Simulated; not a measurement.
# CH₆FNSi: what the fields show

The calculation's input:

```
crystal:
  periodic: [false, false, false]
  atoms:
    - {symbol: C, position_ang: [0.510891, -0.447342, 0.366477]}
    - {symbol: F, position_ang: [-1.692106, -0.103956, 2.066472]}
    - {symbol: N, position_ang: [-1.881054, 0.981477, -0.509580]}
    - {symbol: Si, position_ang: [-1.335064, -0.307404, 0.475428]}
    - {symbol: H, position_ang: [0.823494, -0.693759, -0.655049]}
    - {symbol: H, position_ang: [0.881881, -1.227206, 1.041970]}
    - {symbol: H, position_ang: [0.991795, 0.496539, 0.654191]}
    - {symbol: H, position_ang: [-2.073042, -1.527686, 0.060979]}
    - {symbol: H, position_ang: [-2.866905, 1.088625, -0.716237]}
    - {symbol: H, position_ang: [-1.414491, 1.880741, -0.496210]}
basis:
  gaussian:
    orbitals: def2-TZVPD
hamiltonian:
  xc: pbe0
output:
  forces: true
  orbitals: {seedname: orbitals}
```

Command:

```sh
dft run input.yaml --threads 1 --pin off --max-ram 2610MiB --events-out events.jsonl --progress --plain --runs-dir runs
```

Geometry: PBE0-D3(BJ)/pcseg-1.

Theory: isolated molecule in a Gaussian basis; Kohn-Sham density functional theory, functional PBE0.

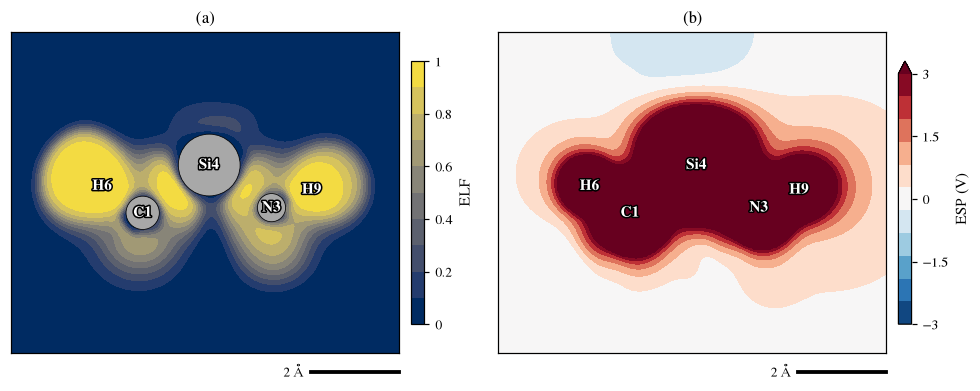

Figure 1. (a) ELF; (b) molecular electrostatic potential on the plane of atoms Si4, C1 and H6. Grey discs cover the atomic cores in the ELF map.

### Describe what can be read from this map.

- The plane passes through C, N, Si and H nuclei.
- Si–N (1.71 Å): the ELF peaks at about 0.90 between the atoms, as expected for a shared but strongly polarised pair.
- C–Si (1.85 Å): the ELF peaks at about 0.95 between the atoms: a covalent bond.
- N–H (1.01 Å): the ELF climbs to about 1 towards the hydrogen, as it does in any bond to H (a covalent bond by its length).
- C–H (1.10 Å): the ELF climbs to about 1 towards the hydrogen (an ordinary covalent bond to hydrogen).
- In this plane, outside the dense part of the molecule, the potential is most negative (−0.5 V) near F2, which lies off the plane.

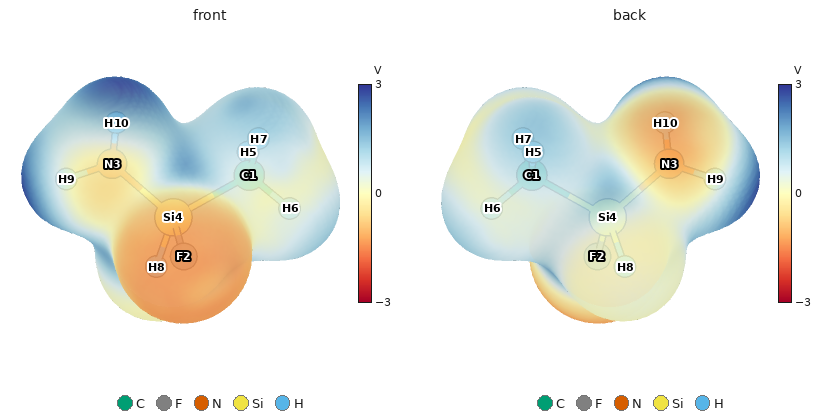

Figure 2. The electrostatic potential painted on the density surface at 0.004 e/bohr³, seen from the front and from behind; red is negative and blue positive.

### Describe the electrostatic potential map.

The most negative region (about −1.4 V) lies over F2, the most positive (about +2.7 V) over H9 and H10.

### How polar is the molecule by this calculation?

Its dipole moment is 1.85 D.

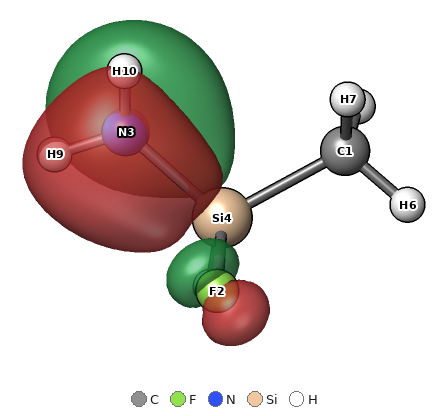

Figure 3. The HOMO at ±0.1 Å⁻³ᐟ² (green and red are the two phases), seen across its widest extent.

### Where does this orbital lie, and at what energy?

It lies mainly on N3 (about 70 %); largely a lone pair of N3. Its energy is −8.00 eV.

The run behind this (10 atoms in its input) took 4.5 s on one thread of AMD EPYC 9R45 (Zen 5). The host was shared with other jobs. The program was a development build.
